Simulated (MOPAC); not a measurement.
Run report: SnH$_{4}$O$_{4}$, geometry relaxation (part 1 of 2)

SnH$_{4}$O$_{4}$ (Sn(OH)4), computed with PM6, closed shell (MOPAC 23.2.5).

The atoms were displaced at random from an optimised geometry.

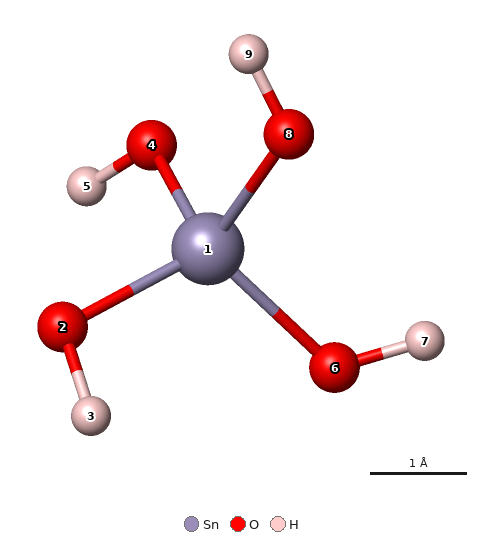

**Figure 1.** The structure as given in the input (ball-and-stick view, seen at a tilt; atoms are numbered from 1 in the order of the input). Sticks mark near contacts. Bond lengths as drawn: H–O 0.95 to 1.15 Å and O–Sn 1.81 to 1.93 Å.

Results in brief:

```tsv
quantity	value
outcome	converged
heat of formation	−183.20 kcal/mol
basis functions	24
largest force	0.002 eV/Å
HOMO	−12.24 eV
LUMO	−1.10 eV
dipole moment	0.01 D
hardware	1 thread of Arm Neoverse V2, 24 GiB of memory available, shared host
peak memory	0.12 GiB
```

MOPAC's energies along a path are heats of formation.

Input file (mol.mop):
```
PM6 GNORM=0.1 SINGLET CYCLES=300 GRADIENTS AUX(PRECISION=6) T=10M THREADS=1
H4O4Sn
[OH][Sn]([OH])([OH])[OH]
Sn     0.000936 +1    -0.006701 +1     0.042969 +1
O      0.104045 +1     0.039994 +1     1.864558 +1
H     -0.896311 +1     0.435920 +1     2.275092 +1
O      1.729763 +1    -0.127086 +1    -0.467979 +1
H      2.315764 +1     0.444841 +1     0.068866 +1
O     -0.960501 +1     1.460014 +1    -0.646485 +1
H     -1.348157 +1     1.412526 +1    -1.553016 +1
O     -0.827969 +1    -1.578180 +1    -0.718462 +1
H     -0.281717 +1    -2.349287 +1    -0.726140 +1
```

Launch command:
```bash
mopac mol.mop
```

The program's output:
```
MOPAC v23.2.5
PM6 CALCULATION RESULTS

 *  PM6        - The PM6 Hamiltonian to be used
 *  SINGLET    - SPIN STATE DEFINED AS A SINGLET
 *  THREADS=1  - MULTI-THREADING NOT USED
 *  CYCLES=    - DO A MAXIMUM OF 300 STEPS
 *  GNORM      - EXIT WHEN GRADIENT NORM DROPS BELOW 0.100
 *  AUX        - OUTPUT AUXILIARY INFORMATION
 *  GRADIENTS  - ALL GRADIENTS TO BE PRINTED
PM6 GNORM=0.1 SINGLET CYCLES=300 GRADIENTS AUX(PRECISION=6) T=10M THREADS=1
 H4O4Sn
 [OH][Sn]([OH])([OH])[OH]
   ATOM   CHEMICAL          X               Y               Z
  NUMBER   SYMBOL      (ANGSTROMS)     (ANGSTROMS)     (ANGSTROMS)

     1      Sn          0.00093600  *  -0.00670100  *   0.04296900  *
     2       O          0.10404500  *   0.03999400  *   1.86455800  *
     3       H         -0.89631100  *   0.43592000  *   2.27509200  *
     4       O          1.72976300  *  -0.12708600  *  -0.46797900  *
     5       H          2.31576400  *   0.44484100  *   0.06886600  *
     6       O         -0.96050100  *   1.46001400  *  -0.64648500  *
     7       H         -1.34815700  *   1.41252600  *  -1.55301600  *
     8       O         -0.82796900  *  -1.57818000  *  -0.71846200  *
     9       H         -0.28171700  *  -2.34928700  *  -0.72614000  *

          CARTESIAN COORDINATES

    NO.       ATOM           X           Y           Z

     1        Sn          0.0009     -0.0067      0.0430
     2         O          0.1040      0.0400      1.8646
     3         H         -0.8963      0.4359      2.2751
     4         O          1.7298     -0.1271     -0.4680
     5         H          2.3158      0.4448      0.0689
     6         O         -0.9605      1.4600     -0.6465
     7         H         -1.3482      1.4125     -1.5530
     8         O         -0.8280     -1.5782     -0.7185
     9         H         -0.2817     -2.3493     -0.7261

           Empirical Formula: H4 O4 Sn  =     9 atoms

      MOLECULAR POINT GROUP   :   C1

 SINGLET STATE CALCULATION

      RHF CALCULATION, NO. OF DOUBLY OCCUPIED LEVELS = 16

          Geometry optimization using EF

          DIAGONAL MATRIX USED AS START HESSIAN
```

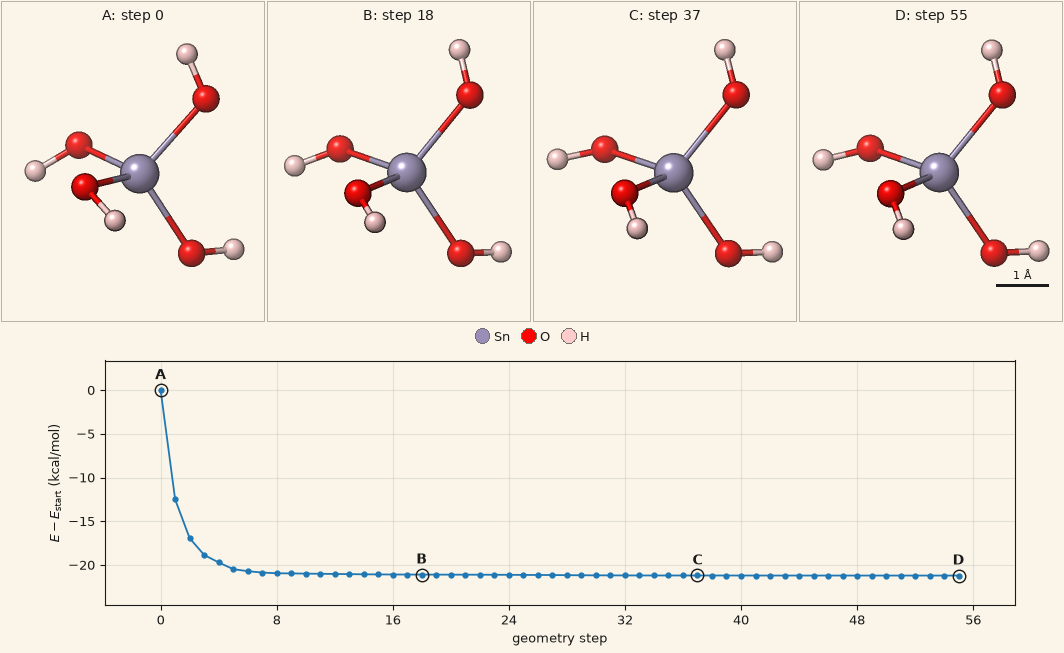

**Figure 2.** Frames of the relaxation (ball-and-stick view, seen at a tilt) above the curves, on which the letters mark them (steps are counted from 0).

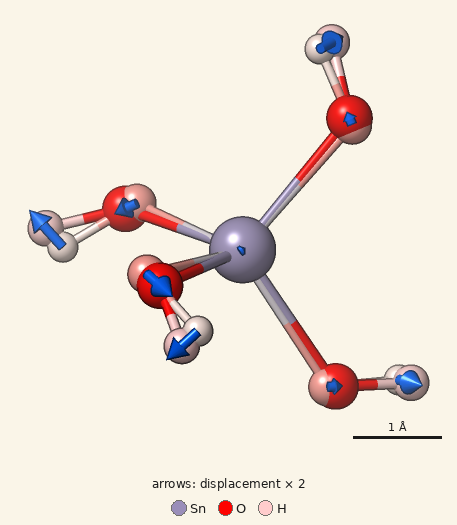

**Figure 3.** Start (faint) and end (solid) with the displacements as blue arrows, magnified 2 times (ball-and-stick view, seen at a tilt). The two geometries are laid on each other by the best rigid fit. Over 55 geometry steps the energy falls by 21.2 kcal/mol. Largest force component: 3.6 eV/Å at the start, 0.0016 eV/Å at the end. The atom that moves furthest after the best rigid fit is H5 (0.29 Å). Largest moves by element: H 0.29 Å, O 0.26 Å, Sn 0.04 Å. Distances before and after: O2–H3 1.152 → 0.935 Å, Sn1–O4 1.807 → 1.933 Å, Sn1–O2 1.825 → 1.933 Å, O6–H7 0.987 → 0.935 Å. Among the angles that change: Sn1–O2–H3 108.4° → 123.9°, Sn1–O4–H5 112.3° → 123.9°, Sn1–O8–H9 114.8° → 123.9°. (Atoms are counted from 1 in the order of the input.)

```
 CYCLE:     1 TIME:   0.004 TIME LEFT: 10.00M  GRAD.:   153.117 HEAT: -161.9859
 CYCLE:     2 TIME:   0.004 TIME LEFT: 10.00M  GRAD.:    55.861 HEAT: -174.4894
 CYCLE:     3 TIME:   0.004 TIME LEFT: 10.00M  GRAD.:    37.021 HEAT: -178.9241
 CYCLE:     4 TIME:   0.000 TIME LEFT: 10.00M  GRAD.:    49.629 HEAT: -180.8388
 CYCLE:     5 TIME:   0.004 TIME LEFT: 10.00M  GRAD.:    34.094 HEAT: -181.6950
 CYCLE:     6 TIME:   0.000 TIME LEFT: 10.00M  GRAD.:    15.092 HEAT: -182.4612
 CYCLE:     7 TIME:   0.004 TIME LEFT: 10.00M  GRAD.:    11.779 HEAT: -182.6934
 CYCLE:     8 TIME:   0.000 TIME LEFT: 10.00M  GRAD.:     6.246 HEAT: -182.8508
 CYCLE:     9 TIME:   0.004 TIME LEFT: 10.00M  GRAD.:     3.735 HEAT: -182.9317
 CYCLE:    10 TIME:   0.000 TIME LEFT: 10.00M  GRAD.:     3.046 HEAT: -182.9496
 CYCLE:    11 TIME:   0.004 TIME LEFT: 10.00M  GRAD.:     2.923 HEAT: -182.9743
 CYCLE:    12 TIME:   0.004 TIME LEFT: 10.00M  GRAD.:     2.776 HEAT: -182.9926
 CYCLE:    13 TIME:   0.000 TIME LEFT: 10.00M  GRAD.:     2.525 HEAT: -183.0130
 CYCLE:    14 TIME:   0.004 TIME LEFT: 10.00M  GRAD.:     2.369 HEAT: -183.0331
 CYCLE:    15 TIME:   0.000 TIME LEFT: 10.00M  GRAD.:     2.298 HEAT: -183.0518
 CYCLE:    16 TIME:   0.004 TIME LEFT: 10.00M  GRAD.:     2.062 HEAT: -183.0661
 CYCLE:    17 TIME:   0.004 TIME LEFT: 10.00M  GRAD.:     1.627 HEAT: -183.0745
 CYCLE:    18 TIME:   0.000 TIME LEFT: 10.00M  GRAD.:     1.242 HEAT: -183.0802
 CYCLE:    19 TIME:   0.004 TIME LEFT: 10.00M  GRAD.:     1.196 HEAT: -183.0846
 CYCLE:    20 TIME:   0.004 TIME LEFT: 10.00M  GRAD.:     1.330 HEAT: -183.0883
 CYCLE:    21 TIME:   0.000 TIME LEFT: 10.00M  GRAD.:     1.340 HEAT: -183.0920
 CYCLE:    22 TIME:   0.004 TIME LEFT: 10.00M  GRAD.:     1.274 HEAT: -183.0963
 CYCLE:    23 TIME:   0.000 TIME LEFT: 10.00M  GRAD.:     1.209 HEAT: -183.0989
 CYCLE:    24 TIME:   0.004 TIME LEFT: 10.00M  GRAD.:     2.094 HEAT: -183.1059
 CYCLE:    25 TIME:   0.004 TIME LEFT: 10.00M  GRAD.:     1.756 HEAT: -183.1097
 CYCLE:    26 TIME:   0.000 TIME LEFT: 10.00M  GRAD.:     3.125 HEAT: -183.1224
 CYCLE:    27 TIME:   0.004 TIME LEFT: 10.00M  GRAD.:     1.969 HEAT: -183.1299
 CYCLE:    28 TIME:   0.004 TIME LEFT: 10.00M  GRAD.:     1.407 HEAT: -183.1339
 CYCLE:    29 TIME:   0.000 TIME LEFT: 10.00M  GRAD.:     2.594 HEAT: -183.1529
 CYCLE:    30 TIME:   0.004 TIME LEFT: 10.00M  GRAD.:     2.194 HEAT: -183.1605
 CYCLE:    31 TIME:   0.000 TIME LEFT: 10.00M  GRAD.:     1.673 HEAT: -183.1721
 CYCLE:    32 TIME:   0.004 TIME LEFT: 10.00M  GRAD.:     1.116 HEAT: -183.1754
 CYCLE:    33 TIME:   0.004 TIME LEFT: 10.00M  GRAD.:     0.973 HEAT: -183.1810
 CYCLE:    34 TIME:   0.000 TIME LEFT: 10.00M  GRAD.:     0.701 HEAT: -183.1847
 CYCLE:    35 TIME:   0.004 TIME LEFT: 10.00M  GRAD.:     0.505 HEAT: -183.1863
 CYCLE:    36 TIME:   0.004 TIME LEFT: 10.00M  GRAD.:     0.487 HEAT: -183.1872
 CYCLE:    37 TIME:   0.000 TIME LEFT: 10.00M  GRAD.:     0.409 HEAT: -183.1881
 CYCLE:    38 TIME:   0.004 TIME LEFT: 10.00M  GRAD.:     0.423 HEAT: -183.1887
 CYCLE:    39 TIME:   0.004 TIME LEFT: 10.00M  GRAD.:     0.483 HEAT: -183.1892
 CYCLE:    40 TIME:   0.000 TIME LEFT: 10.00M  GRAD.:     0.542 HEAT: -183.1898
 CYCLE:    41 TIME:   0.004 TIME LEFT: 10.00M  GRAD.:     0.655 HEAT: -183.1912
 CYCLE:    42 TIME:   0.000 TIME LEFT: 10.00M  GRAD.:     0.508 HEAT: -183.1921
 CYCLE:    43 TIME:   0.004 TIME LEFT: 10.00M  GRAD.:     0.308 HEAT: -183.1934
 CYCLE:    44 TIME:   0.000 TIME LEFT: 10.00M  GRAD.:     0.256 HEAT: -183.1935
 CYCLE:    45 TIME:   0.004 TIME LEFT: 10.00M  GRAD.:     0.243 HEAT: -183.1937
 CYCLE:    46 TIME:   0.004 TIME LEFT: 10.00M  GRAD.:     0.317 HEAT: -183.1939
 CYCLE:    47 TIME:   0.000 TIME LEFT: 10.00M  GRAD.:     0.352 HEAT: -183.1943
 CYCLE:    48 TIME:   0.004 TIME LEFT: 10.00M  GRAD.:     0.244 HEAT: -183.1947
 CYCLE:    49 TIME:   0.000 TIME LEFT: 10.00M  GRAD.:     0.141 HEAT: -183.1948
 CYCLE:    50 TIME:   0.004 TIME LEFT: 10.00M  GRAD.:     0.132 HEAT: -183.1949
 CYCLE:    51 TIME:   0.000 TIME LEFT: 10.00M  GRAD.:     0.148 HEAT: -183.1949
 CYCLE:    52 TIME:   0.004 TIME LEFT: 10.00M  GRAD.:     0.298 HEAT: -183.1950
 CYCLE:    53 TIME:   0.000 TIME LEFT: 10.00M  GRAD.:     0.290 HEAT: -183.1951
 CYCLE:    54 TIME:   0.004 TIME LEFT: 10.00M  GRAD.:     0.226 HEAT: -183.1954
 CYCLE:    55 TIME:   0.000 TIME LEFT: 10.00M  GRAD.:     0.126 HEAT: -183.1955
 CYCLE:    56 TIME:   0.004 TIME LEFT: 10.00M  GRAD.:     0.072 HEAT: -183.1956

     GRADIENT =  0.07156 IS LESS THAN CUTOFF =  0.10000

 -------------------------------------------------------------------------------
 PM6 GNORM=0.1 SINGLET CYCLES=300 GRADIENTS AUX(PRECISION=6) T=10M THREADS=1
 H4O4Sn
 [OH][Sn]([OH])([OH])[OH]

     GEOMETRY OPTIMISED USING EIGENVECTOR FOLLOWING (EF).
     SCF FIELD WAS ACHIEVED

                              PM6 CALCULATION

          FINAL HEAT OF FORMATION =       -183.19561 KCAL/MOL =    -766.49042 KJ/MOL

          COSMO AREA              =        120.20 SQUARE ANGSTROMS
          COSMO VOLUME            =        107.36 CUBIC ANGSTROMS

          GRADIENT NORM           =          0.07156          =       0.02385 PER ATOM
          IONIZATION POTENTIAL    =         12.243041 EV
          HOMO LUMO ENERGIES (EV) =        -12.243 -1.102
          NO. OF FILLED LEVELS    =         16
          MOLECULAR WEIGHT        =        186.7192         POINT GROUP:  S4

          MOLECULAR DIMENSIONS (Angstroms)

            Atom       Atom       Distance
            H     9    H     3     4.53786
            H     5    H     7     4.53403
            H     7    H     3     2.43581

          SCF CALCULATIONS        =         57

          WALL-CLOCK TIME         =      0.141 SECONDS
          COMPUTATION TIME        =      0.078 SECONDS

       FINAL  POINT  AND  DERIVATIVES

   PARAMETER     ATOM    TYPE            VALUE        GRADIENT
      1          1 Sn    CARTESIAN X    -0.000664     -0.003379  KCAL/ANGSTROM
      2          1 Sn    CARTESIAN Y    -0.030974     -0.015172  KCAL/ANGSTROM
      3          1 Sn    CARTESIAN Z     0.021739     -0.001026  KCAL/ANGSTROM
      4          2  O    CARTESIAN X    -0.045819     -0.009507  KCAL/ANGSTROM
      5          2  O    CARTESIAN Y     0.087471     -0.008464  KCAL/ANGSTROM
      6          2  O    CARTESIAN Z     1.950731      0.001709  KCAL/ANGSTROM
      7          3  H    CARTESIAN X    -0.666147     -0.006705  KCAL/ANGSTROM
      8          3  H    CARTESIAN Y     0.599761      0.015252  KCAL/ANGSTROM
      9          3  H    CARTESIAN Z     2.427001      0.009471  KCAL/ANGSTROM
     10          4  O    CARTESIAN X     1.859635      0.003508  KCAL/ANGSTROM
     11          4  O    CARTESIAN Y    -0.069984     -0.014779  KCAL/ANGSTROM
     12          4  O    CARTESIAN Z    -0.502298     -0.009965  KCAL/ANGSTROM
     13          5  H    CARTESIAN X     2.562329     -0.000844  KCAL/ANGSTROM
     14          5  H    CARTESIAN Y     0.211017     -0.000074  KCAL/ANGSTROM
     15          5  H    CARTESIAN Z     0.046397     -0.008640  KCAL/ANGSTROM
     16          6  O    CARTESIAN X    -0.992202      0.024956  KCAL/ANGSTROM
     17          6  O    CARTESIAN Y     1.481684     -0.001565  KCAL/ANGSTROM
     18          6  O    CARTESIAN Z    -0.660283      0.036756  KCAL/ANGSTROM
     19          7  H    CARTESIAN X    -1.550614     -0.019815  KCAL/ANGSTROM
     20          7  H    CARTESIAN Y     1.445144      0.008850  KCAL/ANGSTROM
     21          7  H    CARTESIAN Z    -1.408964     -0.027000  KCAL/ANGSTROM
     22          8  O    CARTESIAN X    -0.824499     -0.010886  KCAL/ANGSTROM
     23          8  O    CARTESIAN Y    -1.622617      0.007655  KCAL/ANGSTROM
     24          8  O    CARTESIAN Z    -0.702287      0.000722  KCAL/ANGSTROM
     25          9  H    CARTESIAN X    -0.346498      0.022674  KCAL/ANGSTROM
     26          9  H    CARTESIAN Y    -2.374475      0.008296  KCAL/ANGSTROM
     27          9  H    CARTESIAN Z    -0.985317     -0.002028  KCAL/ANGSTROM
```
